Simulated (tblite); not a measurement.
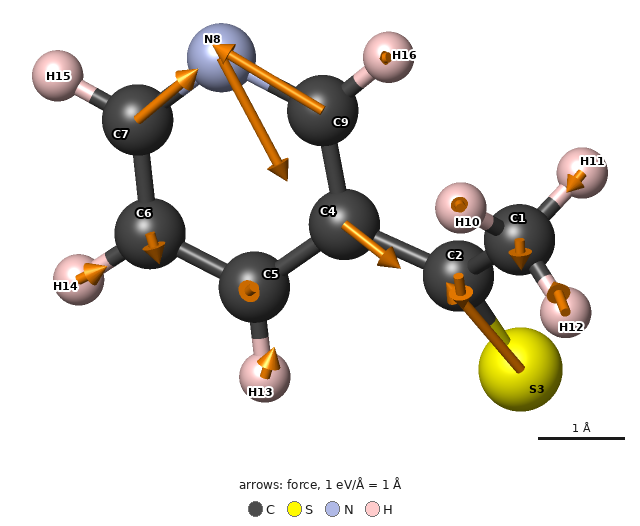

Starting geometry of C7H7NS with the computed forces as orange arrows. A ball-and-stick model, seen at a tilt.

These are results of tblite, GFN2-xTB geometry optimisation, gas phase, not measurements. 

**Is this structure relaxed? If not, where do the atoms go?**

It isn't relaxed: the largest force vector, on N8, is 1.66 eV/Å. The final displacements have little in common with the starting forces (cosine between the two patterns 0.15). The largest move after the best rigid fit is that of S3, 0.64 Å. Largest moves by element: S 0.64 Å, H 0.53 Å, C 0.20 Å, N 0.11 Å. Near-neighbour distances that change, for instance: N8–C9 1.354 → 1.316 Å, C2–S3 1.673 → 1.637 Å, C2–C4 1.490 → 1.454 Å, C1–C2 1.513 → 1.491 Å. Bond angles that change, for instance: H10–C1–H12 106.6° → 109.5°, C4–C5–H13 121.1° → 119.1°. Groups turn about C1–C2 by about 30°, C2–C4 by about 20°. After 70 geometry steps the energy has fallen by 18.0 kJ/mol. Cost: 0.46 s on 1 thread of Intel(R) Xeon(R) Platinum 8488C, with other jobs on the host.
